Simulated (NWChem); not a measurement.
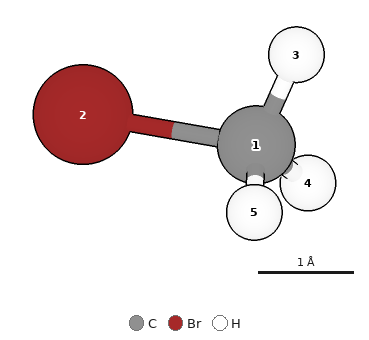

The input geometry (ball-and-stick view, seen at a tilt; atoms are numbered from 1 in the order of the input). Bond lengths as drawn: Br–C 1.93 Å and C–H 1.09 Å.

## CH3Br: single-point calculation (part 1 of 2)

- system: CH3Br
- method: TPSS/3-21G, RKS (NWChem 7.3.0)

**Input**
```
start ch3br
title "CH3Br energy"
memory stack 880 mb heap 220 mb global 1100 mb
charge 0
geometry noautosym nocenter noautoz
  C     5.108700    1.118430   -1.601110
  Br    5.004880    2.449990   -0.204400
  H     5.781260    1.489850   -2.368820
  H     4.108890    0.971710   -1.999170
  H     5.489870    0.201250   -1.162070
  bqC     -0.632400    -0.455990    -0.459400
  bqGa     0.757000     0.507010     0.544700
  bqH     -1.177800     0.260310    -1.083600
  bqH     -0.216500    -1.220990    -1.115900
  bqH     -1.362100    -0.913690     0.211700
  bqH      0.374300     1.328310     1.832400
  bqH      2.257500     0.495010     0.070100
end
basis spherical bse
  C library 3-21G
  Br library 3-21G
  H library 3-21G
  bqC library C 3-21G
  bqGa library Ga 3-21G
  bqH library H 3-21G
end
dft
  xc xtpss03 ctpss03
  grid fine
  convergence energy 1e-08
  iterations 100
  mulliken
  print low
end
task dft
```

Launch command:
```bash
nwchem ch3br.nw > ch3br.out
```

**The program's output**
```
Northwest Computational Chemistry Package (NWChem) 7.3.0
             --------------------------------------------------------

           Job information
           ---------------

    nwchem branch   = 7.3.0
    use scalapack   = T
    input           = ch3br.nw
    prefix          = ch3br.
    data base       = ./ch3br.db
    status          = startup
    nproc           =        1

           Memory information
           ------------------

    heap     =     28835840 doubles =      220.0 Mbytes
    stack    =    115343357 doubles =      880.0 Mbytes
    global   =    144179200 doubles =     1100.0 Mbytes (distinct from heap & stack)
    total    =    288358397 doubles =     2200.0 Mbytes
    verify   = yes
    hardfail = no

           Directory information
           ---------------------

  0 permanent = .
  0 scratch   = .

                                NWChem Input Module
                                -------------------

                                   CH3Br energy
                                   ------------

 Scaling coordinates for geometry "geometry" by  1.889725989
 (inverse scale =  0.529177249)

                             Geometry "geometry" -> ""
                             -------------------------

 Output coordinates in angstroms (scale by  1.889725989 to convert to a.u.)

  No.       Tag          Charge          X              Y              Z
 ---- ---------------- ---------- -------------- -------------- --------------
    1 C                    6.0000     5.10870000     1.11843000    -1.60111000
    2 Br                  35.0000     5.00488000     2.44999000    -0.20440000
    3 H                    1.0000     5.78126000     1.48985000    -2.36882000
    4 H                    1.0000     4.10889000     0.97171000    -1.99917000
    5 H                    1.0000     5.48987000     0.20125000    -1.16207000
    6 bqC                  0.0000    -0.63240000    -0.45599000    -0.45940000
    7 bqGa                 0.0000     0.75700000     0.50701000     0.54470000
    8 bqH                  0.0000    -1.17780000     0.26031000    -1.08360000
    9 bqH                  0.0000    -0.21650000    -1.22099000    -1.11590000
   10 bqH                  0.0000    -1.36210000    -0.91369000     0.21170000
   11 bqH                  0.0000     0.37430000     1.32831000     1.83240000
   12 bqH                  0.0000     2.25750000     0.49501000     0.07010000

      Atomic Mass
      -----------

      C                 12.000000
      Br                79.916500
      H                  1.007825

 Effective nuclear repulsion energy (a.u.)      89.4597157434

            Nuclear Dipole moment (a.u.)
            ----------------------------
        X                 Y               Z
 ---------------- ---------------- ----------------
   418.0130956464   179.7564808007   -42.1233528882

            XYZ format geometry
            -------------------
    12
 geometry
 C                     5.10870000     1.11843000    -1.60111000
 Br                    5.00488000     2.44999000    -0.20440000
 H                     5.78126000     1.48985000    -2.36882000
 H                     4.10889000     0.97171000    -1.99917000
 H                     5.48987000     0.20125000    -1.16207000
 bqC                  -0.63240000    -0.45599000    -0.45940000
 bqGa                  0.75700000     0.50701000     0.54470000
 bqH                  -1.17780000     0.26031000    -1.08360000
 bqH                  -0.21650000    -1.22099000    -1.11590000
 bqH                  -1.36210000    -0.91369000     0.21170000
 bqH                   0.37430000     1.32831000     1.83240000
 bqH                   2.25750000     0.49501000     0.07010000

 ==============================================================================
                                internuclear distances
 ------------------------------------------------------------------------------
       center one      |      center two      | atomic units |  angstroms
 ------------------------------------------------------------------------------
    2 Br               |   1 C                |     3.65193  |     1.93252
    3 H                |   1 C                |     2.05248  |     1.08613
    4 H                |   1 C                |     2.05242  |     1.08609
    5 H                |   1 C                |     2.05213  |     1.08594
    7 bqGa             |   6 bqC              |     3.71562  |     1.96622
    8 bqH              |   6 bqC              |     2.07024  |     1.09552
    8 bqH              |   7 bqGa             |     4.80142  |     2.54080
    9 bqH              |   6 bqC              |     2.06075  |     1.09050
    9 bqH              |   7 bqGa             |     4.88825  |     2.58675
    9 bqH              |   8 bqH              |     3.33760  |     1.76618
   10 bqH              |   6 bqC              |     2.06346  |     1.09194
   10 bqH              |   7 bqGa             |     4.86209  |     2.57291
   10 bqH              |   8 bqH              |     3.32186  |     1.75785
   10 bqH              |   9 bqH              |     3.36422  |     1.78027
   11 bqH              |   6 bqC              |     5.80903  |     3.07401
   11 bqH              |   7 bqGa             |     2.97544  |     1.57454
   11 bqH              |   8 bqH              |     6.56056  |     3.47170
   11 bqH              |   9 bqH              |     7.44956  |     3.94214
   11 bqH              |  10 bqH              |     6.17230  |     3.26624
   12 bqH              |   2 Br               |     6.39314  |     3.38310
   12 bqH              |   6 bqC              |     5.83564  |     3.08809
   12 bqH              |   7 bqGa             |     2.97408  |     1.57381
   12 bqH              |   8 bqH              |     6.86244  |     3.63145
   12 bqH              |   9 bqH              |     6.11522  |     3.23604
   12 bqH              |  10 bqH              |     7.34469  |     3.88664
   12 bqH              |  11 bqH              |     5.12201  |     2.71045
 ------------------------------------------------------------------------------
                         number of included internuclear distances:         26
 ==============================================================================

 ==============================================================================
                                 internuclear angles
 ------------------------------------------------------------------------------
        center 1       |       center 2       |       center 3       |  degrees
 ------------------------------------------------------------------------------
    2 Br               |   1 C                |   3 H                |   107.97
    2 Br               |   1 C                |   4 H                |   107.97
    2 Br               |   1 C                |   5 H                |   107.98
    3 H                |   1 C                |   4 H                |   110.93
    3 H                |   1 C                |   5 H                |   110.93
    4 H                |   1 C                |   5 H                |   110.93
    1 C                |   2 Br               |  12 bqH              |    72.79
    7 bqGa             |   6 bqC              |   8 bqH              |   108.82
    7 bqGa             |   6 bqC              |   9 bqH              |   112.43
    7 bqGa             |   6 bqC              |  10 bqH              |   111.32
    6 bqC              |   7 bqGa             |  11 bqH              |   120.09
    6 bqC              |   7 bqGa             |  12 bqH              |   121.06
    8 bqH              |   6 bqC              |   9 bqH              |   107.79
    8 bqH              |   6 bqC              |  10 bqH              |   106.95
    8 bqH              |   6 bqC              |  11 bqH              |   102.02
    8 bqH              |   6 bqC              |  12 bqH              |   111.24
    9 bqH              |   6 bqC              |  10 bqH              |   109.32
    9 bqH              |   6 bqC              |  11 bqH              |   136.98
    9 bqH              |   6 bqC              |  12 bqH              |    87.84
   10 bqH              |   6 bqC              |  11 bqH              |    90.23
   10 bqH              |   6 bqC              |  12 bqH              |   130.47
    6 bqC              |  11 bqH              |  12 bqH              |    64.17
    7 bqGa             |   6 bqC              |   8 bqH              |   108.82
    7 bqGa             |   6 bqC              |   9 bqH              |   112.43
    7 bqGa             |   6 bqC              |  10 bqH              |   111.32
    6 bqC              |   7 bqGa             |  11 bqH              |   120.09
    6 bqC              |   7 bqGa             |  12 bqH              |   121.06
    7 bqGa             |   8 bqH              |   9 bqH              |    71.26
    7 bqGa             |   8 bqH              |  10 bqH              |    70.88
    8 bqH              |   7 bqGa             |  11 bqH              |   112.93
    8 bqH              |   7 bqGa             |  12 bqH              |   122.14
    7 bqGa             |  10 bqH              |   9 bqH              |    70.23
    9 bqH              |   7 bqGa             |  11 bqH              |   141.44
    9 bqH              |   7 bqGa             |  12 bqH              |    99.21
   10 bqH              |   7 bqGa             |  11 bqH              |   101.17
   10 bqH              |   7 bqGa             |  12 bqH              |   137.90
   11 bqH              |   7 bqGa             |  12 bqH              |   118.84
    8 bqH              |   6 bqC              |   7 bqGa             |   108.82
    8 bqH              |   6 bqC              |   9 bqH              |   107.79
    8 bqH              |   6 bqC              |  10 bqH              |   106.95
    8 bqH              |   6 bqC              |  11 bqH              |   102.02
    8 bqH              |   6 bqC              |  12 bqH              |   111.24
    7 bqGa             |   8 bqH              |   9 bqH              |    71.26
    7 bqGa             |   8 bqH              |  10 bqH              |    70.88
    8 bqH              |   7 bqGa             |  11 bqH              |   112.93
    8 bqH              |   7 bqGa             |  12 bqH              |   122.14
    9 bqH              |   8 bqH              |  10 bqH              |    60.69
    9 bqH              |   8 bqH              |  11 bqH              |    91.72
    8 bqH              |   9 bqH              |  12 bqH              |    87.97
    8 bqH              |  10 bqH              |  11 bqH              |    81.46
```

Cost: the NWChem run behind this (5 atoms in its input) needed 8.7 s of wall time on one thread of AMD EPYC 9R14 (Zen 4). The host was shared with other jobs.
